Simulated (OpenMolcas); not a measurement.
**C5H6 (Cyclopropylacetylene) at RGE2/ANO-S-VDZP**

What is the vertical electron affinity of C5H6 (Cyclopropylacetylene) at RGE2/ANO-S-VDZP? 

The results are computed with OpenMolcas 26.06.

## (1) The structure to begin with

C5H6 has 11 atoms, charge 0, and is taken as a singlet. SMILES: `C#CC1CC1`. The coordinates come from a GFN2-xTB relaxation.

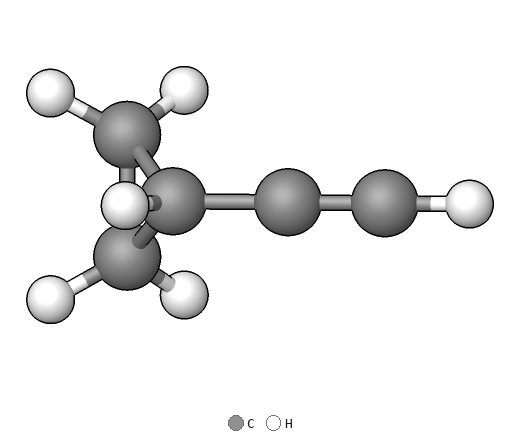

Viewed from a chosen angle; carbon grey, hydrogen white.

## (2) The energy at RGE2/ANO-S-VDZP

Contents of struct.xyz:

```xyz
11

C     -0.876620     2.323460     0.191590
C     -0.252010     1.304720     0.275870
C      0.491980     0.089500     0.370560
C     -0.243570    -1.225240     0.354640
C      0.572210    -0.818370    -0.829130
H     -1.423990     3.214670     0.119190
H      1.370550     0.164420     1.001710
H      0.122740    -2.016780     0.990860
H     -1.319000    -1.196270     0.265030
H      1.506050    -1.326860    -1.016040
H      0.051650    -0.513250    -1.724270
```

Contents of job.input:

```
>>> EXPORT MOLCAS_PRINT=2

&GATEWAY
 Coord
 struct.xyz
 Basis
 ANO-S-VDZP
 Group
 NoSym

&SEWARD
 GridInput
 Grid=Coarse
 End of Grid

&SCF
 KSDFT
 RGE2
 PrOrbitals
 1 1
```

On the command line:

```console
$ export MOLCAS_MEM=1860
$ pymolcas job.input > job.log
```

Standard output:

```text
--- Start Module: gateway ---
[...]
--- Stop Module: gateway /rc=_RC_ALL_IS_WELL_ ---
--- Start Module: seward ---
[...]
      Basis functions          100
--- Stop Module: seward /rc=_RC_ALL_IS_WELL_ ---
[...]
--- Start Module: scf ---
[...]
       Convergence after  16 Iterations
[...]
::    Total KS-DFT energy                            -193.1532580739
[...]
      Total spin, S                                     0.0000000000
[...]
      Total electronic charge=   36.000000
      Total            charge=   -0.000000
[...]
      Dipole Moment (debye):
      Origin of the operator (angstrom)=   -0.0513    0.2786    0.0605
                   X=  3.6804E-01               Y= -1.0402E+00               Z= -1.0454E-01           Total=  1.1084E+00
      Quadrupole Moment (debye*angstrom):
[...]
--- Stop Module: scf /rc=_RC_ALL_IS_WELL_ ---
[...]
```

It took 15 s on 1 thread of Intel Xeon 6975P-C (Granite Rapids), shared host; peak memory 0.56 GiB.

## (3) The doublet anion

struct.xyz is that of step 2.

Contents of job.input:

```
&GATEWAY
COORD
struct.xyz
BASIS
ANO-S-VDZP
GROUP
NoSym
&SEWARD
GRIDINPUT
Grid=Coarse
End of Grid
&SCF
UHF
CHARGE
-1
SPIN
2
KSDFT
RGE2
PRORBITALS
1 1
```

On the command line:

```console
$ export MOLCAS_MEM=1860
$ pymolcas job.input > job.log
```

Standard output:

```text
--- Start Module: gateway ---
[...]
--- Stop Module: gateway /rc=_RC_ALL_IS_WELL_ ---
--- Start Module: seward ---
[...]
      Basis functions          100
--- Stop Module: seward /rc=_RC_ALL_IS_WELL_ ---
[...]
--- Start Module: scf ---
[...]
       Convergence after  23 Iterations
[...]
::    Total KS-DFT energy                            -193.0740464115
[...]
      Total spin, S                                     0.5003048005
[...]
      Total electronic charge=   37.000000
      Total            charge=   -1.000000
[...]
      Dipole Moment (debye):
      Origin of the operator (angstrom)=   -0.0513    0.2786    0.0605
                   X= -1.7030E+00               Y=  1.2752E+00               Z= -7.3559E-01           Total=  2.2511E+00
      Center of Charge (angstrom)
[...]
--- Stop Module: scf /rc=_RC_ALL_IS_WELL_ ---
[...]
```

Run time: 21 s. Hardware: 1 thread of Intel Xeon 6975P-C (Granite Rapids), shared host; peak memory 0.56 GiB.

## (4) What came out

At RGE2/ANO-S-VDZP:

```
                                         quantity          value
                       singlet C5H6: total energy  -193.15326 Eh
                      singlet C5H6: dipole moment         1.11 D
                        singlet C5H6: HOMO energy       -5.99 eV
                        singlet C5H6: LUMO energy        0.01 eV
                      singlet C5H6: HOMO–LUMO gap        6.00 eV
                      doublet anion: total energy  -193.07405 Eh
doublet anion: HOMO energy (highest over α and β)        4.14 eV
 doublet anion: LUMO energy (lowest over α and β)        4.58 eV
                              doublet anion: ⟨S²⟩          0.751
vertical electron affinity (to the doublet anion)      -2.155 eV
```

What this shows: The anion lies 2.16 eV (208 kJ/mol) above the neutral: the electron isn't bound at this level, and such a value depends on the basis. Without diffuse functions anions come out too high. Mulliken charges (doublet anion) run from -0.47 on C1 to +0.17 on H6. The HOMO (doublet anion) lies at positive energy, 4.14 eV, as semi-local functionals often give for anions; only total energies tell whether the electron is bound.
